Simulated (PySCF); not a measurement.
# H2: geometry relaxation

The run: geometry relaxation of H2. Method and program: RKS PBE0-D4/def2-TZVP, density fitting (PySCF 2.14.0).

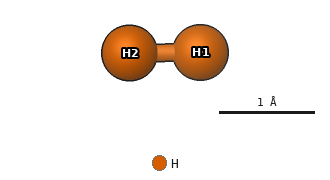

**Figure 1.** The structure as given in the input (ball-and-stick view, seen on its broad side; atoms are numbered from 1 in the order of the input).

The input
```python
import json, numpy as np
from pyscf import gto, scf, dft, mp, cc
EV, BOHR = 27.211386245988, 0.529177210903
mol = gto.M(atom="""
H 0.325428 -1.322112 0.590568
H 0.766055 -0.770141 0.846658
""", basis="def2-tzvp", charge=0, spin=0, max_memory=8670, verbose=0)
def mean_field(mol, dm=None):
    mf = dft.RKS(mol, xc="pbe0").density_fit()
    mf.conv_tol = 1e-9; mf.grids.level = 4
    mf.kernel(dm0=dm)
    if not mf.converged: mf = mf.newton().run(mf.mo_coeff, mf.mo_occ)
    assert mf.converged
    return mf
def d4(mol):
    from pyscf.dispersion.dftd4 import DFTD4Dispersion
    real = gto.M(atom=[(mol.atom_pure_symbol(i), mol.atom_coord(i)) for i in range(2)], unit='B', charge=mol.charge, spin=None, basis='def2-svp', verbose=0)
    r = DFTD4Dispersion(real, xc="pbe0", atm=True).get_dispersion(grad=True); return r["energy"], r["gradient"]
def energy_and_gradient(mol, dm=None):
    mf = mean_field(mol, dm); e, g = d4(mol)
    return mf, (mf.e_tot + e) * EV, (mf.nuc_grad_method().kernel()[:2] + g) * EV / BOHR
out = {}
# rational-function steps on a BFGS-updated Hessian; the first Hessian (eV/A^2) comes from GFN2-xTB
H = np.load("h0.npy"); x = mol.atom_coords(unit="A").ravel(); dm = old = None; trust = 0.2; steps = []
for it in range(90):
    mol.set_geom_(x.reshape(-1, 3), unit="A"); mf, e, g = energy_and_gradient(mol, dm); g = g.ravel(); dm = mf.make_rdm1()
    print(f"relax step {it + 1}: E = {e:.6f} eV, largest force component {abs(g).max():.4f} eV/A", flush=True); steps.append([e, x.reshape(-1, 3).tolist(), (-g).reshape(-1, 3).tolist()])
    if abs(g).max() < 0.008: out['converged'] = True; break
    if old is not None:
        s, z = x - old[0], g - old[1]
        if s @ z > 1e-8: H = H + np.outer(z, z) / (s @ z) - np.outer(H @ s, H @ s) / (s @ H @ s)
        trust = max(0.03, trust / 2) if e > old[2] + 1e-4 else min(0.35, trust * 1.3)
    w, V = np.linalg.eigh(H); w = np.maximum(abs(w), 0.08); f = V.T @ g; M = np.diag(np.append(w, 0.0)); M[-1, :-1] = M[:-1, -1] = f
    dx = V @ (-f / (w - np.linalg.eigvalsh(M)[0])); big = np.linalg.norm(dx.reshape(-1, 3), axis=1).max(); dx *= min(1, trust / big)
    old = (x, g, e); x = x + dx
out.update(energy=e, forces=steps[-1][2], positions=steps[-1][1], steps=steps)
out['s2'] = mf.spin_square()[0]; out['nelec'] = mol.nelec
print(f"Total energy {out['energy']:.6f} eV, <S^2> {out['s2']:.4f}")
json.dump(out, open("out.json", "w"), default=float)
```

Run on 4 threads of Arm Neoverse V2, 23 GiB of memory available, shared host.

Launched with:
```bash
OMP_NUM_THREADS=4 python run.py
```

What the program printed
```
relax step 1: E = -31.790311 eV, largest force component 0.1365 eV/A
relax step 2: E = -31.790789 eV, largest force component 0.0201 eV/A
relax step 3: E = -31.790800 eV, largest force component 0.0003 eV/A
```

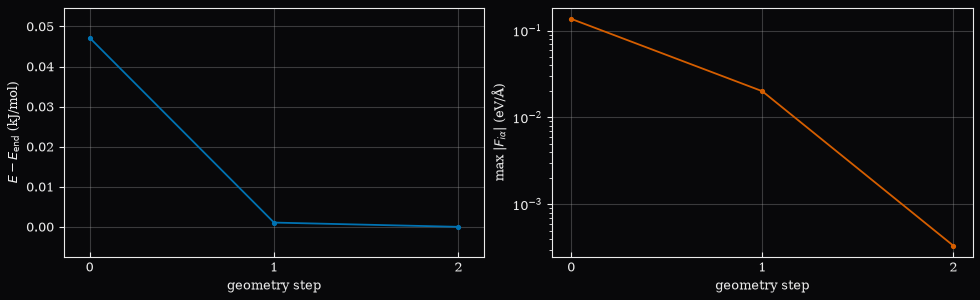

**Figure 2.** Progress of the relaxation, step by step (the first geometry is step 0 here and step 1 in the log). After 2 geometry steps the energy has fallen by 0.05 kJ/mol. The largest force component goes from 0.14 to 0.00033 eV/Å. No atom moves by more than 0.005 Å after the best rigid fit. Among the contacts that change: H1–H2 0.751 → 0.746 Å. (Atoms are counted from 1 in the order of the input.)

```
Total energy -31.790800 eV, <S^2> 0.0000
```

Trajectory as extended XYZ (Å, eV, eV/Å), 3 frames, from step=1 to step=3
```
2
Properties=species:S:1:pos:R:3:forces:R:3 step=1 energy=-31.79031
H     0.3254   -1.3221    0.5906    0.1089   0.1365   0.0633
H     0.7661   -0.7701    0.8467   -0.1089  -0.1365  -0.0633
2
Properties=species:S:1:pos:R:3:forces:R:3 step=2 energy=-31.79079
H     0.3272   -1.3199    0.5916   -0.0160  -0.0201  -0.0093
H     0.7643   -0.7723    0.8456    0.0160   0.0201   0.0093
2
Properties=species:S:1:pos:R:3:forces:R:3 step=3 energy=-31.79080
H     0.3270   -1.3202    0.5915    0.0003   0.0003   0.0002
H     0.7645   -0.7721    0.8458   -0.0003  -0.0003  -0.0002
```

Results in brief

| quantity | value |
| --- | --- |
| outcome | converged |
| total energy | −31.7908 eV |
| largest force (length of the vector) at the end | under 0.001 eV/Å |
| wall time | 0.8 s (CPU time 1.1 s) |
| peak memory | 0.17 GiB |
